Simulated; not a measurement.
Geometry relaxation of GeH$_{5}$ClO

GeH$_{5}$ClO, computed with RKS PBE0/def2-SVP.

The input holds or restrains some coordinates. It belongs to a series of runs on one base structure; here: pulled along the bonds that form and break, towards end A. Figures and captions count atoms from 1; the log counts them from 0 in places.

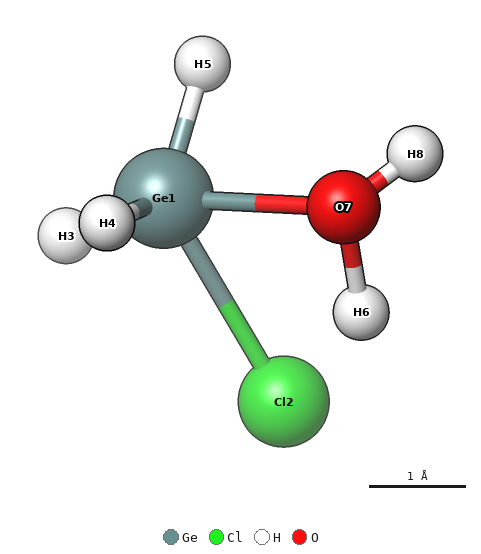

Figure 1. The starting structure (ball-and-stick view, seen at a tilt; atoms are numbered from 1 in the order of the input). Sticks mark near contacts. Bond lengths as drawn: Cl–Ge 2.59 Å, Ge–H 1.49 to 1.54 Å, Ge–O 2.18 Å and H–O 0.96 to 1.27 Å.

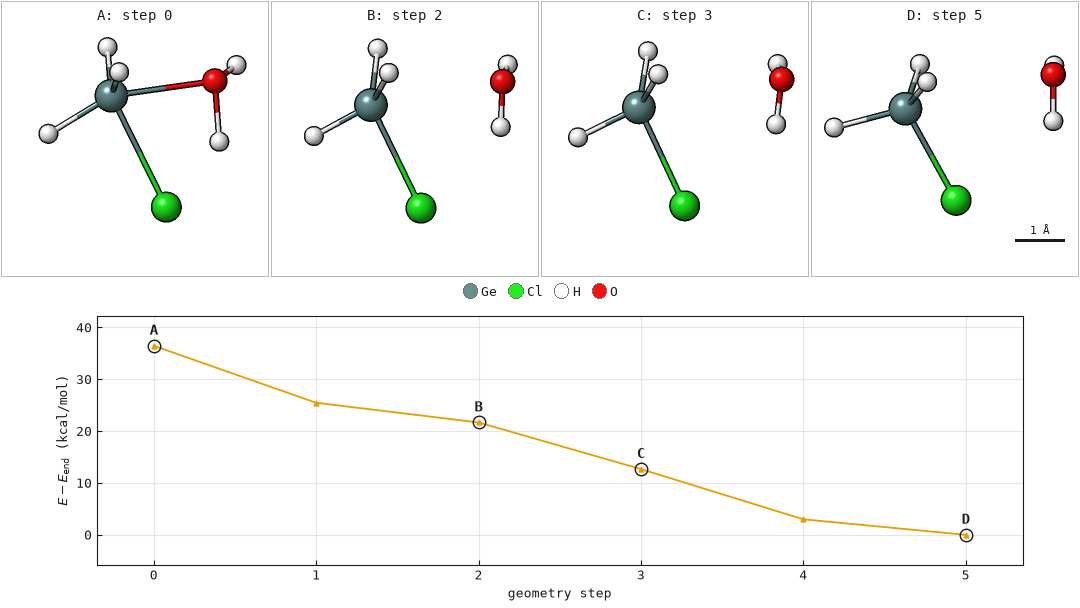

Figure 2. Frames of the restrained relaxation (ball-and-stick view, seen at a tilt) above the curves, on which the letters mark them (the first geometry is step 0 here and step 1 in the log).

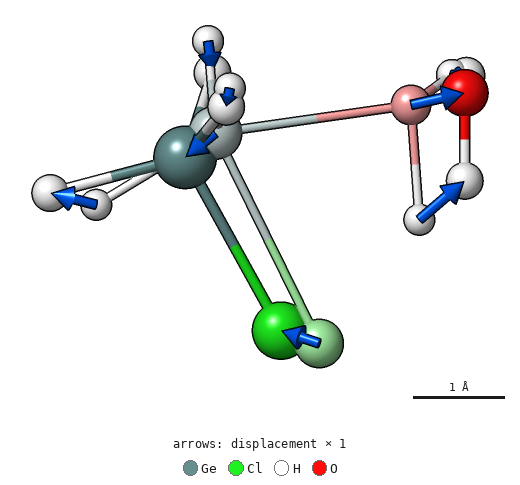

Figure 3. Start (faint) and end (solid) with the displacements as blue arrows, at true length (ball-and-stick view, seen at a tilt). The two geometries are laid on each other by the best rigid fit. Over 5 geometry steps the energy falls by 36.5 kcal/mol. Largest force component: 2.8 eV/Å at the start, 0.32 eV/Å at the end. H6 moves most after the best rigid fit: 0.67 Å. Largest moves by element: H 0.67 Å, O 0.61 Å, Cl 0.47 Å, Ge 0.43 Å. Distances before and after: Ge1–O7 2.177 → 3.159 Å, Ge1–Cl2 2.593 → 2.207 Å, H6–O7 1.267 → 0.968 Å, Ge1–H4 1.495 → 1.530 Å. New bonds form: H6–O7 (1.27 → 0.97 Å). Bonds break: Ge1–O7 (2.18 → 3.16 Å). Among the angles that change: Cl2–Ge1–H3 84.8° → 104.1°, Cl2–Ge1–H5 124.6° → 108.0°, H3–Ge1–H5 104.6° → 110.9°. (Atoms are counted from 1 in the order of the input.)

These pictures come from the run below.

Input file
```yaml
crystal:
  periodic: [false, false, false]
  atoms:
    - { symbol: Ge, position_ang: [-0.7289, -0.49, -0.1882] }
    - { symbol: Cl, position_ang: [1.707, -0.7567, -1.035] }
    - { symbol: H, position_ang: [-1.0732, -1.5146, -1.2794] }
    - { symbol: H, position_ang: [-0.837, -1.1582, 1.1446] }
    - { symbol: H, position_ang: [-1.6161, 0.6967, -0.4863] }
    - { symbol: H, position_ang: [1.4959, 0.424, 0.2444] }
    - { symbol: O, position_ang: [0.5262, 0.9284, 0.8855] }
    - { symbol: H, position_ang: [0.526, 1.8703, 0.7145] }
basis:
  gaussian: { orbitals: def2-SVP }
hamiltonian:
  xc: pbe0
relax:
  f_tol: 0.15
  max_steps: 25
  restrain:
    - { distance: [0, 6], at: 3.16, k: 30.0 }
    - { distance: [5, 1], at: 2.63, k: 30.0 }
    - { distance: [0, 1], at: 2.22, k: 30.0 }
    - { distance: [5, 6], at: 0.97, k: 30.0 }
```

Launch command:
```bash
dft run input.yaml --threads 2 --pin off --max-ram 3072MiB --backend cpu --events-out ev --progress --plain --runs-dir out
```

The program's output
```
The last accepted step is kept in [file] (removed where the run ends without a failure and the disk answers)
Engine: dft, x86_64-unknown-linux-gnu
Functional definition: PBE0
  parameter a = 0.25
  parameter kappa = 0.804
  parameter beta = 0.06672455060314922
  exchange = (1 - a)*pbe_x(kappa = kappa, mu = beta*pi^2/3) + a*exact_x
  correlation = pbe_c(beta = beta)
928 factors; integrals over basis functions are off by at most 2.6e-4 eV
mean field evaluation 1: about -71139.0757 eV, gradient 4.5e1 eV
mean field evaluation 2: about -71129.2586 eV, gradient 8.3e1 eV
mean field evaluation 4: about -71142.4557 eV, gradient 3.6e0 eV
mean field evaluation 8: about -71142.4982 eV, gradient 1.8e-1 eV
mean field evaluation 16: about -71142.4983 eV, gradient 4.1e-5 eV
mean field -71142.49827584 eV, -2614.4385895197 hartree, gradient 4.1e-5 eV, S^2 0.000000; 0 other end points of the search recorded, 0 dependent functions left out
the calculation of the forces begins
reference -71142.49829948 eV, -2614.4385903885 hartree; 31, 31 occupied and 58, 58 virtual orbitals, 928 factors
relax step   1: F+E_penalty+E_count = -71142.49827584 eV  Δ(F+E_penalty+E_count) = +0.000e0 eV  max|allowed force component| = 2.806e0 eV/Å  E_restraint = 29.41613060 eV  max|allowed force component, restraints' pulls added| = 2.663e1 eV/Å  Δτ_max = 0.0000 Å  (26 SCF iters, accepted)
  distance Ge 0 - O 6 = 2.1771 Å
  distance H 5 - Cl 1 = 1.7537 Å
  distance Ge 0 - Cl 1 = 2.5926 Å
  distance H 5 - O 6 = 1.2672 Å
these checks for a lower state are left out or cut short: starts, cluster_reference, orbital_swaps, neighbouring_geometries, increment
928 factors; integrals over basis functions are off by at most 3.2e-4 eV
mean field -71142.97527343 eV, -2614.4561188581 hartree, gradient 9.2e-6 eV, S^2 0.000000; 0 other end points of the search recorded, 0 dependent functions left out
the calculation of the forces begins
reference -71142.97529679 eV, -2614.4561197163 hartree; 31, 31 occupied and 58, 58 virtual orbitals, 928 factors
relax step   2: F+E_penalty+E_count = -71142.97527343 eV  Δ(F+E_penalty+E_count) = -4.770e-1 eV  max|allowed force component| = 3.138e0 eV/Å  E_restraint = 12.88037680 eV  max|allowed force component, restraints' pulls added| = 1.630e1 eV/Å  Δτ_max = 0.1948 Å  (33 SCF iters, accepted)
  distance Ge 0 - O 6 = 2.4932 Å
  distance H 5 - Cl 1 = 2.0712 Å
  distance Ge 0 - Cl 1 = 2.5155 Å
  distance H 5 - O 6 = 1.0905 Å
these checks for a lower state are left out or cut short: starts, cluster_reference, orbital_swaps, neighbouring_geometries, increment
928 factors; integrals over basis functions are off by at most 3.5e-4 eV
mean field -71143.13978971 eV, -2614.4621647199 hartree, gradient 1.2e-5 eV, S^2 0.000000; 0 other end points of the search recorded, 0 dependent functions left out
the calculation of the forces begins
reference -71143.13981310 eV, -2614.4621655794 hartree; 31, 31 occupied and 58, 58 virtual orbitals, 928 factors
relax step   3: F+E_penalty+E_count = -71143.13978971 eV  Δ(F+E_penalty+E_count) = -1.645e-1 eV  max|allowed force component| = 3.540e0 eV/Å  E_restraint = 3.58134729 eV  max|allowed force component, restraints' pulls added| = 7.510e0 eV/Å  Δτ_max = 0.1948 Å  (28 SCF iters, accepted)
  distance Ge 0 - O 6 = 2.7848 Å
  distance H 5 - Cl 1 = 2.3698 Å
  distance Ge 0 - Cl 1 = 2.3925 Å
  distance H 5 - O 6 = 0.9472 Å
these checks for a lower state are left out or cut short: starts, cluster_reference, orbital_swaps, neighbouring_geometries, increment
928 factors; integrals over basis functions are off by at most 4.2e-4 eV
mean field evaluation 32: about -71143.2407 eV, gradient 1.0e1 eV
mean field -71143.52996977 eV, -2614.4765035724 hartree, gradient 2.4e-5 eV, S^2 0.000000; 0 other end points of the search recorded, 0 dependent functions left out
the calculation of the forces begins
reference -71143.52999347 eV, -2614.4765044433 hartree; 31, 31 occupied and 58, 58 virtual orbitals, 928 factors
relax step   4: F+E_penalty+E_count = -71143.52996977 eV  Δ(F+E_penalty+E_count) = -3.902e-1 eV  max|allowed force component| = 2.115e0 eV/Å  E_restraint = 0.39046863 eV  max|allowed force component, restraints' pulls added| = 3.814e0 eV/Å  Δτ_max = 0.1952 Å  (28 SCF iters, accepted)
  distance Ge 0 - O 6 = 3.0303 Å
  distance H 5 - Cl 1 = 2.5514 Å
  distance Ge 0 - Cl 1 = 2.2685 Å
  distance H 5 - O 6 = 0.9440 Å
these checks for a lower state are left out or cut short: starts, cluster_reference, orbital_swaps, neighbouring_geometries, increment
928 factors; integrals over basis functions are off by at most 4.9e-4 eV
mean field -71143.94989835 eV, -2614.4919356631 hartree, gradient 1.8e-5 eV, S^2 0.000000; 0 other end points of the search recorded, 0 dependent functions left out
the calculation of the forces begins
reference -71143.94992231 eV, -2614.4919365435 hartree; 31, 31 occupied and 58, 58 virtual orbitals, 928 factors
relax step   5: F+E_penalty+E_count = -71143.94989835 eV  Δ(F+E_penalty+E_count) = -4.199e-1 eV  max|allowed force component| = 5.916e-1 eV/Å  E_restraint = 0.00256790 eV  max|allowed force component, restraints' pulls added| = 6.783e-1 eV/Å  Δτ_max = 0.1943 Å  (27 SCF iters, accepted)
  distance Ge 0 - O 6 = 3.1562 Å
  distance H 5 - Cl 1 = 2.6203 Å
  distance Ge 0 - Cl 1 = 2.2170 Å
  distance H 5 - O 6 = 0.9626 Å
these checks for a lower state are left out or cut short: starts, cluster_reference, orbital_swaps, neighbouring_geometries, increment
929 factors; integrals over basis functions are off by at most 5.6e-4 eV
mean field -71144.07976688 eV, -2614.4967082437 hartree, gradient 1.6e-5 eV, S^2 0.000000; 0 other end points of the search recorded, 0 dependent functions left out
the calculation of the forces begins
reference -71144.07979084 eV, -2614.4967091241 hartree; 31, 31 occupied and 58, 58 virtual orbitals, 929 factors
relax step   6: F+E_penalty+E_count = -71144.07976688 eV  Δ(F+E_penalty+E_count) = -1.299e-1 eV  max|allowed force component| = 3.154e-1 eV/Å  E_restraint = 0.00256012 eV  max|allowed force component, restraints' pulls added| = 1.118e-1 eV/Å  Δτ_max = 0.2000 Å  (28 SCF iters, accepted)
  distance Ge 0 - O 6 = 3.1586 Å
  distance H 5 - Cl 1 = 2.6293 Å
  distance Ge 0 - Cl 1 = 2.2072 Å
  distance H 5 - O 6 = 0.9682 Å
929 factors; integrals over basis functions are off by at most 5.6e-4 eV
mean field evaluation 64: about -71144.0798 eV, gradient 3.1e-3 eV
mean field -71144.07976688 eV, -2614.4967082437 hartree, gradient 1.6e-5 eV, S^2 0.000000; 1 other end points of the search recorded, 0 dependent functions left out
the calculation of the forces begins
reference -71144.07979084 eV, -2614.4967091241 hartree; 31, 31 occupied and 58, 58 virtual orbitals, 929 factors
Total energy: -71144.07979084 eV, -2614.4967091241 hartree
Atom 0 at    -0.757719    -0.814259    -0.473430 Å, force     0.272262    -0.006626    -0.036795 eV/Å
Atom 1 at     1.310131    -0.829853    -1.244995 Å, force    -0.315428     0.075051     0.181560 eV/Å
Atom 2 at    -1.490254    -1.846083    -1.345015 Å, force    -0.016038     0.001153    -0.019373 eV/Å
Atom 3 at    -0.723306    -1.246173     0.994308 Å, force     0.021972     0.013136    -0.045912 eV/Å
Atom 4 at    -1.333410     0.590934    -0.690129 Å, force     0.029919    -0.040875    -0.020328 eV/Å
Atom 5 at     1.536386     0.830905     0.780785 Å, force    -0.083499     0.024717     0.025400 eV/Å
Atom 6 at     0.834731     1.281023     1.273163 Å, force     0.037587     0.018221    -0.163055 eV/Å
Atom 7 at     0.623341     2.033406     0.705413 Å, force     0.053224    -0.084776     0.078503 eV/Å
Dipole moment:    -0.254319     0.147463    -0.128739 e Å
```

Trajectory as extended XYZ (Å, eV, eV/Å), 6 frames, from step=1 to step=6
```
8
Properties=species:S:1:pos:R:3:forces:R:3 step=1 energy=-71142.49828
Ge   -0.7289   -0.4900   -0.1882    0.8798   0.0757  -0.4020
Cl    1.7070   -0.7567   -1.0350   -0.7686   0.5255   0.6942
H    -1.0732   -1.5146   -1.2794    0.0882  -0.1435  -0.2268
H    -0.8370   -1.1582    1.1446   -0.0998  -0.3054   0.5795
H    -1.6161    0.6967   -0.4863   -0.2910   0.4402  -0.0833
H     1.4959    0.4240    0.2444   -2.5082   1.0770   1.3038
O     0.5262    0.9284    0.8855    2.8057  -2.1188  -1.5074
H     0.5260    1.8703    0.7145   -0.1061   0.4493  -0.3580
8
Properties=species:S:1:pos:R:3:forces:R:3 step=2 energy=-71142.97527
Ge   -0.7413   -0.6049   -0.2952    1.5846   1.7958   1.7510
Cl    1.6209   -0.8589   -1.1218   -1.4905   0.5087   0.7160
H    -1.0791   -1.5363   -1.3028   -0.8934  -1.9283  -1.9701
H    -0.8373   -1.1602    1.1399    0.0832  -0.0060  -0.2939
H    -1.6118    0.6896   -0.4874    0.5641  -0.3300  -0.0677
H     1.4545    0.5541    0.3834   -2.3884   1.8327   1.7351
O     0.6643    1.0134    0.9782    2.4007  -3.1378  -1.1721
H     0.5296    1.9032    0.7059    0.1397   1.2649  -0.6982
8
Properties=species:S:1:pos:R:3:forces:R:3 step=3 energy=-71143.13979
Ge   -0.7386   -0.7029   -0.3888    1.8062   3.2311   3.5401
Cl    1.5027   -0.9479   -1.1894   -1.4014   0.6500   0.7676
H    -1.1052   -1.5858   -1.3510   -1.7209  -3.0774  -3.1029
H    -0.8328   -1.1570    1.1247    0.1833   0.0342  -0.9427
H    -1.5916    0.6750   -0.4888    0.9967  -0.8757  -0.2042
H     1.4401    0.6924    0.5198    0.8889  -0.2023  -0.8319
O     0.7944    1.0977    1.0820   -0.9209  -0.0600   1.1346
H     0.5308    1.9284    0.6916    0.1681   0.3001  -0.3605
8
Properties=species:S:1:pos:R:3:forces:R:3 step=4 energy=-71143.52997
Ge   -0.7322   -0.7531   -0.4307    0.7827   1.8959   2.1155
Cl    1.3795   -0.9984   -1.2225   -0.5882   0.7149   0.6294
H    -1.1680   -1.6655   -1.4228   -1.4262  -1.7668  -1.5861
H    -0.8227   -1.1608    1.0855    0.2032  -0.0813  -0.7817
H    -1.5455    0.6380   -0.5030    0.9423  -0.7401  -0.2787
H     1.4783    0.7766    0.6076    0.8868  -0.5183  -0.8521
O     0.8921    1.2148    1.2039   -1.1472   0.9253   0.4683
H     0.5184    1.9483    0.6821    0.3466  -0.4297   0.2854
8
Properties=species:S:1:pos:R:3:forces:R:3 step=5 energy=-71143.94990
Ge   -0.7491   -0.7974   -0.4483    0.3672   0.5530   0.4137
Cl    1.3285   -0.9475   -1.2074   -0.3134   0.4218   0.3487
H    -1.3422   -1.7499   -1.4391   -0.5916  -0.5030  -0.2706
H    -0.7896   -1.2104    1.0324    0.0787  -0.1509  -0.2282
H    -1.4277    0.6040   -0.5652    0.4405  -0.2733  -0.1831
H     1.5481    0.8521    0.6845    0.1716  -0.1178  -0.1287
O     0.9047    1.2783    1.2599   -0.4636   0.5054  -0.3751
H     0.5274    1.9708    0.6833    0.3105  -0.4351   0.4233
8
Properties=species:S:1:pos:R:3:forces:R:3 step=6 energy=-71144.07977
Ge   -0.7577   -0.8143   -0.4734    0.2723  -0.0066  -0.0368
Cl    1.3101   -0.8299   -1.2450   -0.3154   0.0751   0.1816
H    -1.4903   -1.8461   -1.3450   -0.0160   0.0012  -0.0194
H    -0.7233   -1.2462    0.9943    0.0220   0.0131  -0.0459
H    -1.3334    0.5909   -0.6901    0.0299  -0.0409  -0.0203
H     1.5364    0.8309    0.7808   -0.0835   0.0247   0.0254
O     0.8347    1.2810    1.2732    0.0376   0.0182  -0.1631
H     0.6233    2.0334    0.7054    0.0532  -0.0848   0.0785
```

Key numbers

| quantity | value |
| --- | --- |
| outcome | converged under the restraints of the input |
| total energy | −71144.0798 eV |
| mean-field energy | −71144.0798 eV |
| largest force (length of the vector) at the end, held atoms and coordinates included | 0.372 eV/Å |
| hardware | 2 threads of Intel Xeon (Sapphire Rapids), 16 GiB of memory available, shared host |
| wall time | 11 s (CPU time 21 s) |
| peak memory | 0.21 GiB |
